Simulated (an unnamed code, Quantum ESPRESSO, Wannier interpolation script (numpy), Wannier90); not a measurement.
# Mn4N: Hall response at cheaper and tighter settings, part 2 of 2

Aim: repeat the whole chain for Mn4N with tighter settings, and see what each step buys.

unnamed code; PBE, plane waves, spinors with spin–orbit coupling; Wannier interpolation.

So far. Step 5 (The state with spin–orbit coupling, the unnamed code): Against the run before, the free energy moves by -413 meV an atom.

### 6. Wannier functions

Level of this step: PBE plane-wave DFT on spinors with spin-orbit coupling, norm-conserving fully relativistic potentials; Wannier functions (unnamed code).

The Wannier step is made anew for this run.

Trial orbitals: Mn 4s, Mn 4p, Mn 3d, N 2s and N 2p (80 spinor functions). The windows are counted from the Fermi energy of the run before: outer to 48.0 eV above it, frozen to 3.0 eV.

input.yaml reads:

```yaml
crystal:
  lattice:
    - [3.865, 0.0, 0.0]
    - [0.0, 3.865, 0.0]
    - [0.0, 0.0, 3.865]
  atoms:
    - { symbol: Mn, position: [0.0, 0.0, 0.0], spin: 3.8, spin_axis: [0.0, 0.0, 1.0] }
    - { symbol: Mn, position: [0.5, 0.5, 0.0], spin: 1.0, spin_axis: [0.0, 0.0, -1.0] }
    - { symbol: Mn, position: [0.5, 0.0, 0.5], spin: 1.0, spin_axis: [0.0, 0.0, -1.0] }
    - { symbol: Mn, position: [0.0, 0.5, 0.5], spin: 1.0, spin_axis: [0.0, 0.0, -1.0] }
    - { symbol: "N", position: [0.5, 0.5, 0.5] }
kpoints:
  mp_grid: { grid: [6, 6, 6] }
scf:
  occupations: { method: fermi_dirac, width: 0.05 }
  n_extra_bands: 49
  max_iter: 120
hamiltonian:
  xc: pbe
  pseudopotentials: { kind: nc_fr }
magnetization:
  noncollinear: true
  spin_orbit: true
basis:
  ecutwfc: 1040.0
checkpoint:
  read: ck
  post_process_only: true
output:
  wannier:
    kmesh: [4, 4, 4]
    projections:
      - { species: Mn, l: s, shell: 4 }
      - { species: Mn, l: p, shell: 4 }
      - { species: Mn, l: d, shell: 3 }
      - { species: "N", l: s, shell: 2 }
      - { species: "N", l: p, shell: 2 }
    seedname: w
    disentanglement:
      window: [-0.89, 64.65]
      frozen_window: [-0.89, 19.65]
      conv_tol: 1.0e-07
      mix: 0.5
    minimise: true
    conv_tol: 1.0e-05
    max_iter: 1500
    write_tb: true
    ahc: { kmesh: [12, 12, 12], sigma_tolerance_s_per_cm: 25.0 }
```

Run with:

```bash
$ dft run input.yaml --threads 16 --pin off --max-ram 30720MiB --backend cpu --events-out ev --progress --plain --runs-dir out
```

Numbers of over 12 decimals in the logs are rounded to 6 here.

Output:

```text
[...]
Mn: the file doesn't list 4p, so it is added from the neutral free atom
[...]
Crystal: 5 atoms, lattice volume = 57.736 Å³
Basis set: ecut = 1040 eV, 4385 PW (Γ)
Bands: 114, of which v1, the nominal top of the filled ones, is band 65 counted from 1 (64 counted from 0)
Symmetry: 8 space group operations + 8 with time reversal
[...]
k-points: 40 of 216 (time reversal used)
[...]
k-point 0: bands = [... 61 lower, 15.8719, 16.6708, 16.6896, 16.6950, 17.1693, 17.4923, 17.5166, 17.6229, ... 45 higher]
  k-point 1: bands = [... 61 lower, 15.8618, 16.2987, 16.4537, 16.9965, 17.1418, 17.4756, 17.4796, 17.5609, ... 45 higher]
  k-point 2: bands = [... 61 lower, 15.7432, 15.7819, 15.8634, 16.8029, 16.8279, 17.0883, 17.0944, 17.3056, ... 45 higher]
  k-point 39: bands = [... 61 lower, 15.9035, 15.9910, 15.9940, 16.1690, 16.2209, 16.7714, 17.0046, 17.0516, ... 45 higher]
[...]
[key lines of the parts left out:]
Magnetization: |M| = 0.9557 μB,  M = (-0.0000, -0.0000, -0.9557) μB
Free energy (F): -12136.525492 eV
Fermi energy:    16.651460 eV
```

Elapsed: 5 min, on 16 threads of Arm Neoverse N1, shared host; peak memory 11 GiB.

Read from the output:

| Quantity | Value |
| --- | --- |
| gauge-invariant spread | 45.25 Å² |
| total spread | 57.33 Å² |
| line searches of the spread | 79 |
| subspace iterations | 139 |
| mean miss of frozen states between mesh points | 0.002937 eV |

The run warns that some states missed the solver's threshold; the test on the path below shows whether that reached the model.

### 7. Interpolation on dense meshes

The script again builds its own model from the overlaps and sums it.

berry.in reads:

```
seed = w
model = projections
fermi_energy = 16.65146
temperature = 300
threads = 16
electrons = 33
moments = 0.000 0.000 3.215  0.000 -0.000 1.025  -0.000 0.000 -2.628  0.000 0.000 -2.628  -0.000 0.000 -0.346
meshes = 24 24 24  56 56 56  80 80 80
reduce_mesh = true
outer_window = -0.89 64.45
frozen_window = -0.89 19.65
subspace_iterations = 15
spread_steps = 150
start = atomic
broadening = 0.05
plane = -0.5 -0.5 -0.0  1 0 0  0 1 0
plane_points = 61
node_window = 0.2
node_mesh = 10
tight_binding_limit = true
bands_file = bands.tsv
path = 0 0 0  0 0.5 0  0.5 0.5 0  0 0 0  0.5 0.5 0.5  0 0.5 0
check_window = 1.5
```

Run with:

```bash
$ python berry.py berry.in
```

Output:

```text
Wannier interpolation of Berry-phase quantities

 bands 196, functions 80, k-points 64 (4 4 4), neighbours 6
 states in the outer window: 152 to 163; frozen: 47 to 50
 subspace: Omega_I = 45.5256 A^2 after 15 iterations; least singular value of the projections 7.20e-02; spread descent 45 steps; share on the trial orbitals 0.9875
 total spread 75.2998 A^2
   n      centre (A)                     spread (A^2)
   1    0.0000    0.0000    0.0000     1.4273
   2    0.0000    0.0000    0.0000     1.4338
   3    1.9325    1.9325    0.0000     1.4368
   4    1.9325    1.9325    0.0000     1.4498
   5    1.9325    0.0000    1.9325     1.4918
   6    1.9325    0.0000    1.9325     1.4750
[...]
sums are averaged over 16 operations of the point group (8 with time reversal)
 Fermi level of the model for 33 electrons at 300 K: 16.6504 eV (-1 meV from the typed one)

 bands on the path within 1.5 eV of the Fermi level: miss against the run's own, r.m.s. 2.9 meV, largest 18 meV (2780 levels)
 model ready after 114 s

 anomalous Hall conductivity at the Fermi level (S/cm)
   mesh            T = 0: yz          zx          xy    |  T: yz          zx          xy       seconds   points summed
   24   24   24          0.0         0.0       787.0  |         0.0         0.0       563.9      37.8     13824
   56   56   56          0.0         0.0       575.7  |         0.0         0.0       478.4      48.1     18432
   80   80   80          0.0         0.0       611.2  |         0.0         0.0       545.9     122.7     46464
 mesh 24 24 24: spin Hall z:xy x:yz y:zx     113.8     -42.0      62.7; orbital    2982.7    2542.0    2018.9; Nernst   0.000   0.000   0.584
 mesh 56 56 56: spin Hall z:xy x:yz y:zx     107.3     -42.4      74.0; orbital    2986.9    2546.1    2017.3; Nernst   0.000   0.000  -0.435
 mesh 80 80 80: spin Hall z:xy x:yz y:zx     108.2     -42.0      75.0; orbital    2987.0    2546.2    2016.7; Nernst   0.000   0.000   0.840
 without the off-diagonal position elements, mesh 56 56 56, at T:         0.0         0.0       476.1
 largest part removed by the averaging on the shifted mesh 24 24 24 (noise of model and mesh): ahc 3, shc 3, ohc 11

 at the Fermi level, T = 300 K: states below 33.000, density of states 2.877 /eV a cell
 anomalous Nernst conductivity yz zx xy (A/(m K)):     0.000     0.000     0.840
 plasma energies xx yy zz (eV):    2.639    2.639    3.099
 spin moment of the model (muB):    0.000    0.000   -0.935
 orbital moment about the atoms (muB):   0.0000   0.0000  -0.0059
 spin Hall conductivity ((hbar/e) S/cm); rows current, columns field
   x         0.0        0.0        0.0
             0.0        0.0      -42.0
             0.0      -75.0        0.0
   y         0.0        0.0       42.0
             0.0        0.0        0.0
            75.0        0.0        0.0
   z         0.0      108.2        0.0
          -108.2        0.0        0.0
             0.0        0.0        0.0
 orbital (atom-centred) Hall conductivity ((hbar/e) S/cm); rows current, columns field
   x         0.0        0.0        0.0
             0.0        0.0     2546.2
             0.0    -2016.7        0.0
   y         0.0        0.0    -2546.2
             0.0        0.0        0.0
          2016.7        0.0        0.0
   z         0.0     2987.0        0.0
         -2987.0        0.0        0.0
             0.0        0.0        0.0
[...]
curvature map on 61 x 61 points: largest |Omega| x y z (A^2)        0.0        0.0      114.0

 touching points of neighbouring bands within 0.2 eV: 40 found (61 s; the search isn't exhaustive)
    k (fractional)              lower band  E-EF (eV)  Chern number
  -0.2987   0.2987  -0.2867       34       0.159 line or unresolved
   0.2987  -0.2987  -0.2867       34       0.159 line or unresolved
  -0.2987  -0.2987  -0.2867       34       0.159 line or unresolved
  -0.5000   0.5000  -0.2902       35       0.136 line or unresolved
  -0.2987  -0.2987   0.2867       34       0.159 line or unresolved
   0.0000   0.0000   0.0257       32       0.039 line or unresolved
   0.1188  -0.4817   0.0000       33       0.145 line or unresolved
  -0.4817   0.1188   0.0000       33       0.145 line or unresolved
   0.4792  -0.4345   0.0000       36       0.037 line or unresolved
  -0.4345   0.4792   0.0000       36       0.037 line or unresolved
   0.3087   0.1098  -0.0641       32       0.084 line or unresolved
   0.1098   0.3087  -0.0641       32       0.084 line or unresolved
   0.1098  -0.3087  -0.0641       32       0.084 line or unresolved
  -0.3087   0.1098  -0.0641       32       0.084 line or unresolved
  -0.5000  -0.4358  -0.1172       35       0.030 line or unresolved
   0.4506  -0.4506  -0.1864       35       0.102 line or unresolved
  -0.4506   0.4506  -0.1864       35       0.102 line or unresolved
   0.3087   0.1098   0.0641       32       0.084 line or unresolved
   0.1098   0.3087   0.0641       32       0.084 line or unresolved
  -0.5000  -0.5000   0.0504       34      -0.032 line or unresolved
  -0.0868   0.3017   0.0364       32       0.173 line or unresolved
   0.3017  -0.0868   0.0364       32       0.173 line or unresolved
   0.4337  -0.5000   0.0120       35       0.030 line or unresolved
   0.5000   0.4337   0.0120       35       0.030 line or unresolved
  -0.5000  -0.4997  -0.0378       36       0.021 line or unresolved
   0.1098  -0.3087   0.0641       32       0.084 line or unresolved
  -0.3087   0.1098   0.0641       32       0.084 line or unresolved
  -0.4451  -0.4414   0.0000       36       0.064 line or unresolved
   0.5000   0.5000  -0.1972       37       0.168       -1
   0.5000  -0.5000   0.2902       35       0.136 line or unresolved
   0.2987  -0.2987   0.2867       34       0.159 line or unresolved
  -0.2987   0.2987   0.2867       34       0.159 line or unresolved
  -0.5000  -0.5000   0.1972       37       0.168       +1
  -0.5000   0.5000   0.2299       36       0.155       -1
   0.2987   0.2987   0.2867       34       0.159 line or unresolved
   0.4947  -0.4353   0.0000       35       0.029 line or unresolved
  -0.4353   0.4947   0.0000       35       0.029 line or unresolved
   0.5000  -0.4358   0.1172       35       0.030 line or unresolved
  -0.4358   0.5000  -0.1172       35       0.030 line or unresolved
   0.3007   0.3202   0.0000       33      -0.166 line or unresolved

 done after 466 s
```

It took 7.8 min on 16 threads; peak memory 1.1 GiB; 73 min of CPU time.

The model follows the run's bands within 1.5 eV of the Fermi energy to 2.9 meV r.m.s. and 18 meV at worst, inside the 50 and 400 meV that were set as limits.

On the meshes from coarse to fine the Hall conductivity along the spin axis at 300 K reads 564, 478 and 546 S/cm. The last step changes it by about 12 %, so the sum is not converged.

On the meshes from coarse to fine the spin Hall component z:xy at 300 K reads 114, 107 and 108 (hbar/e) S/cm. The last step changes it by under 1 %, so at the Fermi energy the sum has settled for this model.

### 8. Side by side

```
                              run  Hall conductivity along the spin axis (S/cm)  spin Hall conductivity ((hbar/e) S/cm)  miss along the path near the Fermi energy, r.m.s. (eV)  core-minutes
 910 eV, SCF 5×5×5, Wannier 3×3×3                                           553                                     105                                                  0.0140           197
1040 eV, SCF 6×6×6, Wannier 4×4×4                                           546                                     108                                                 0.00286           297
```

The runs together. Table of anomalous Hall conductivity by shift of the Fermi energy, zero at the neutral filling:

```
shift of the Fermi energy (eV)  910 eV, SCF 5×5×5, Wannier 3×3×3 (S/cm)  1040 eV, SCF 6×6×6, Wannier 4×4×4 (S/cm)
                          -1.4                                    -28.1                                      -124
                          -1.2                                     -190                                     -81.1
                          -1.0                                    -37.6                                     -93.3
                          -0.8                                    -97.6                                      62.9
                          -0.6                                     20.6                                     -47.2
                          -0.4                                      460                                       489
                          -0.2                                      708                                       690
                           0.0                                      553                                       546
                           0.2                                      379                                       513
                           0.4                                      475                                       464
                           0.6                                     -119                                      5.90
                           0.8                                     -511                                      -534
                           1.0                                     -279                                      -214
                           1.2                                     -585                                      -699
                           1.4                                     -272                                      -405
```

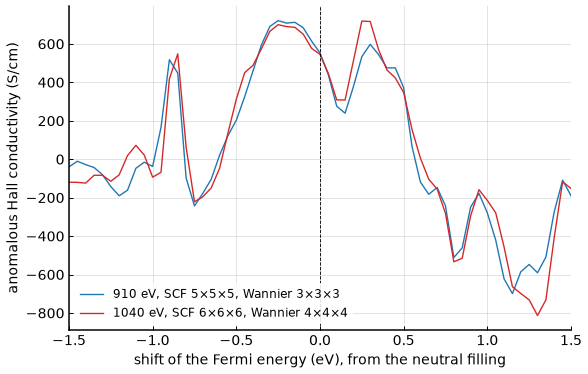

Anomalous Hall conductivity against shift of the Fermi energy.

### 9. What came out

```
Hall conductivity along the spin axis, 910 eV, SCF 5×5×5, Wannier 3×3×3  : 553 S/cm
Hall conductivity along the spin axis, 1040 eV, SCF 6×6×6, Wannier 4×4×4 : 546 S/cm, in doubt
```

In words: From the first to the last of the runs compared the Hall conductivity along the spin axis goes from 553 to 546 S/cm, at 1.5 times the cost; the last two runs differ by about 7, less than the last mesh step of their own sums (67), so at the Fermi energy no effect of these settings is shown. In doubt for 1040 eV, SCF 6×6×6, Wannier 4×4×4: the Hall value (not converged in the mesh). A chain in a second program was run too; it failed a check of its levels or files and is left out. The spin Hall value goes 105 → 108. Even the last cutoff lies under the one recommended for the potentials. The net moment goes 0.94 → 0.96 μB, and the miss along the path 14 → 2.9 meV. Only the intrinsic part is computed; wherever there are carriers, scattering adds side-jump and skew parts of either sign. The typed pattern was not held in full, so the values belong to the state that it reached, which need be neither the lowest nor the measured one. The atoms were not relaxed.

Computed beside measured (sizes):

```
                              run  computed (S/cm)  measured  ratio
 910 eV, SCF 5×5×5, Wannier 3×3×3              553       100   5.53
1040 eV, SCF 6×6×6, Wannier 4×4×4              546       100   5.46
```

Verdict: The last run gives 5.46 of the measured value, a clear miss. Measured values hold side-jump and skew-scattering parts, disorder and temperature, and differ between samples; the intrinsic part is sensitive to where the functional puts states near the Fermi energy.

[Logs and program files are shortened in this print: banners, set-up blocks, solver, clock and traceback lines can be left out without a mark of their own.]

[Logs are printed without paths, hosts, clocks, repeated set-up lines and the standing remarks that a program may print on its own settings, such as how far it seeks lower states.]

[Hosts, paths, dates, database ids (printed as entryN), source tags and the programs' standing remarks are cut or masked in the printed files.]

[Where a cell is said to come from a database of computed structures, the database is the Materials Project.]

[Lattice constants of own cells that a recipe calls measured were typed without a cited source.]

[This study's Quantum ESPRESSO runs used version 7.5.]
